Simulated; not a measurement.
CH$_{5}$BCl: several calculations on one system

## 1. Relaxation

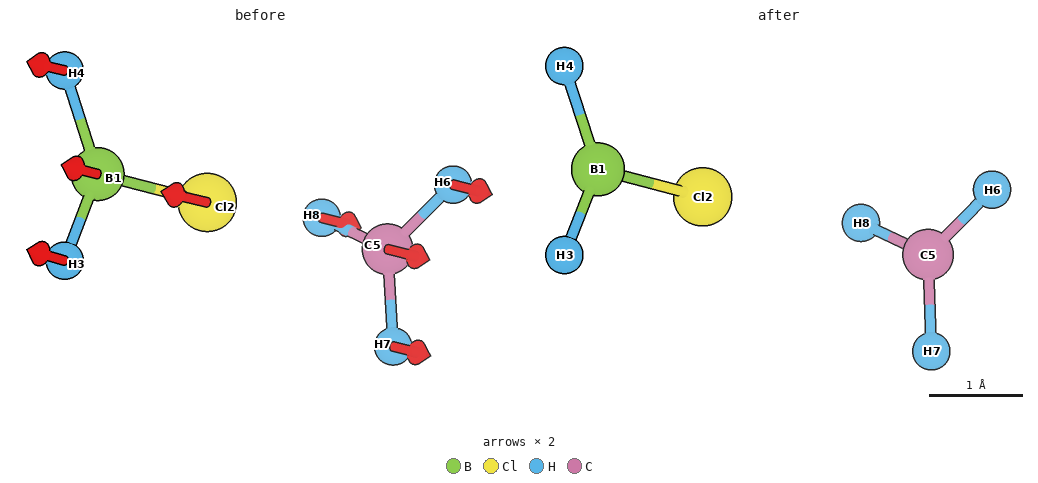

The structure of CH₅BCl (multiplicity 2) before (left) and after (right) a relaxation, at one scale. The red arrows give the displacements, magnified 2 times.

Style: ball-and-stick. Shown from a free direction.

The run was meant to prepare an end point of a later path (reaction) calculation, from a guessed geometry; whether the relaxed structure still is that end point isn't judged here.

These are results of UKS B3LYP/6-31G* in the program, not measurements. Settings: collinear spin; force threshold 0.03 eV/Å; at most 50 steps.

Summarise the run.

Answer. Over 4 accepted moves (5 points after the start) the energy falls by 10.9 kJ/mol. The largest force component goes from 1.5 to 0.024 eV/Å. The line search rejected the trial step at point 4 of the run, counted from 0. The largest move after the best rigid fit is that of Cl2, 0.38 Å. By element the largest moves are Cl 0.38 Å, C 0.35 Å, H 0.33 Å, B 0.31 Å. Near-neighbour distances that change, for instance: B1–Cl2 1.818 → 1.750 Å.

Limits of the set-up: the start holds two separate molecules, 3.0 Å apart at their closest, whose relative position is a soft coordinate and is computed without a dispersion correction.

## 2. Relaxation

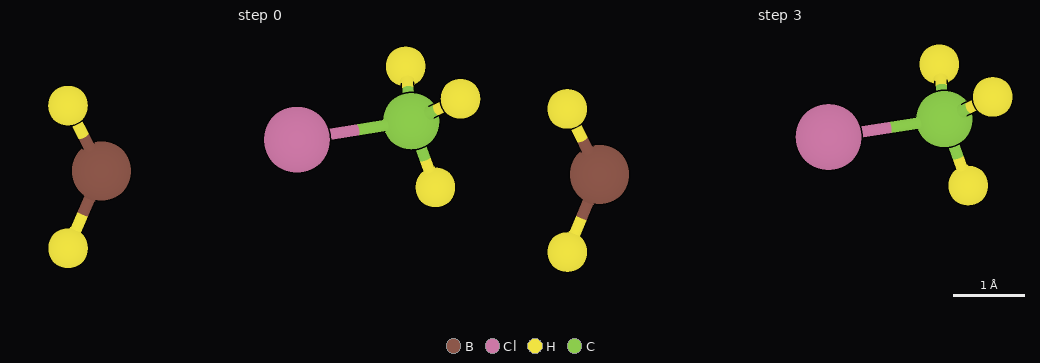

The structure of CH5BCl (multiplicity 2) before (left) and after (right) a relaxation, at one scale.

The picture is a ball-and-stick view, seen at a tilt.

The run was meant to prepare an end point of a later path (reaction) calculation, from a guessed geometry; whether the relaxed structure still is that end point isn't judged here.

Level of theory: UKS B3LYP/6-31G*. Set-up: collinear spin; force threshold 0.03 eV/Å; at most 50 steps.

Summarise the run.

Answer. The atom that moves furthest after the best rigid fit is the B atom (0.34 Å). By element the largest moves are B 0.34 Å, H 0.33 Å, C 0.21 Å, Cl 0.20 Å. Near-neighbour distances that change, for instance: C–Cl 1.793 → 1.805 Å. Over 3 geometry steps the energy falls by 0.034 eV. Largest force component: 0.38 eV/Å at the start, 0.005 eV/Å at the end. The run took 15 s on 1 thread of Arm Neoverse V1, with other jobs on the host, peak memory 0.14 GiB.

Limits of the set-up: the start holds two separate molecules, 3.1 Å apart at their closest, whose relative position is a soft coordinate and is computed without a dispersion correction.

## 3. Path

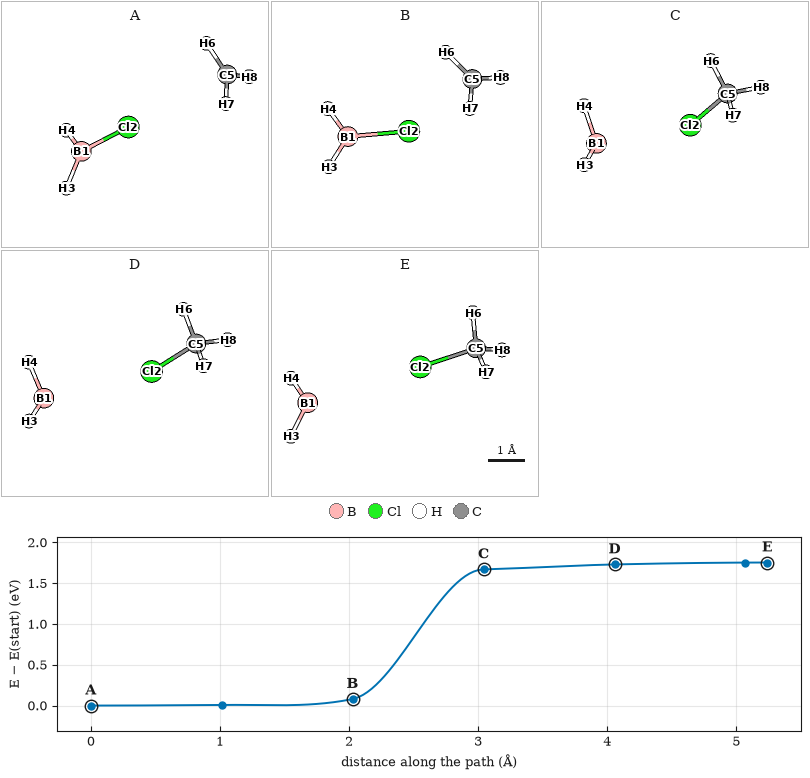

NEB run on CH$_{5}$BCl (multiplicity 2), made up at the start of BH2Cl and CH₃. Images are numbered from 0 (start) to 6 (end). Frames A to E are images 0, 2, 3, 4, 6. Style: ball-and-stick. Shown from a free direction.

These are results of UKS B3LYP/6-31G*, not measurements. Run with 5 movable images; climbing image; force threshold 0.03 eV/Å; iteration limit 60; starting path through a guess of the saddle point.

> What happens along the path, and what is the barrier?

Breaking: B1–Cl2 (1.75 → 3.60 Å). Forming: Cl2–C5 (3.72 → 1.80 Å). No barrier shows: the energy is highest at the end, and the end lies 1.75 eV above the start. The band converged in 39 iterations. The largest component of the band force went from 3.3 to 0.024 eV/Å.

Limits of the set-up: the start holds two separate molecules, 3.7 Å apart at their closest, whose relative position is a soft coordinate and is computed without a dispersion correction.
